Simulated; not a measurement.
```tsv
atom	x (Å)	y (Å)	z (Å)
Si	-1.1776	-0.1051	-0.4605
F	0.1494	-0.0615	-1.4642
H	-1.5282	-1.5434	-0.2633
H	-0.8782	0.7067	0.7561
N	-2.5799	0.6215	-1.1581
H	1.4878	-1.2184	-0.1938
O	1.4123	-1.1912	0.7778
C	2.0740	0.0041	1.1901
H	-2.6294	1.6374	-1.2227
H	-3.0785	0.1735	-1.9286
H	3.1616	-0.0213	0.9711
H	1.9482	0.0912	2.2803
H	1.6384	0.9064	0.7158
```

These are results of RKS PBE-D4/6-31G*, not measurements.

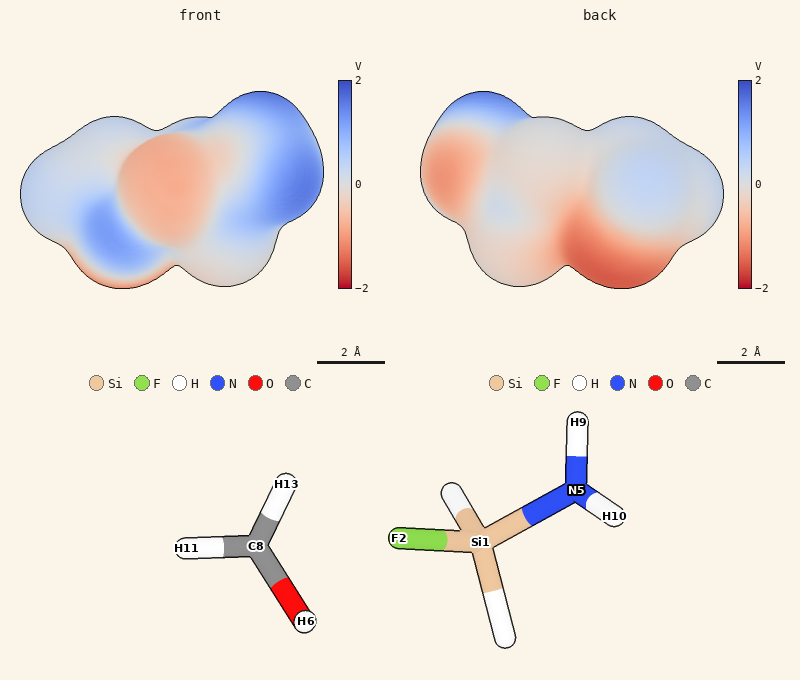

FH$_{4}$NSi···CH$_{4}$O. The molecular electrostatic potential painted on the density surface at 0.001 e/bohr³, seen from the front and from behind; the colour scale runs from red (negative) to blue (positive). The bare structure is drawn below in the same view.

> Describe the electrostatic potential map.

The most negative region (about −1.5 V) lies over O7, the most positive (about +1.5 V) over H9 and H10. O7 is a likely acceptor of a hydrogen bond.

Timing: the PBE-D4/6-31G* relaxation behind this (13 atoms in its input) took 25 s of wall time on 2 threads of Intel Xeon Platinum 8581C (Emerald Rapids), with a peak memory of 0.2 GiB. The host was shared, so the time is rough. The program was a development build.
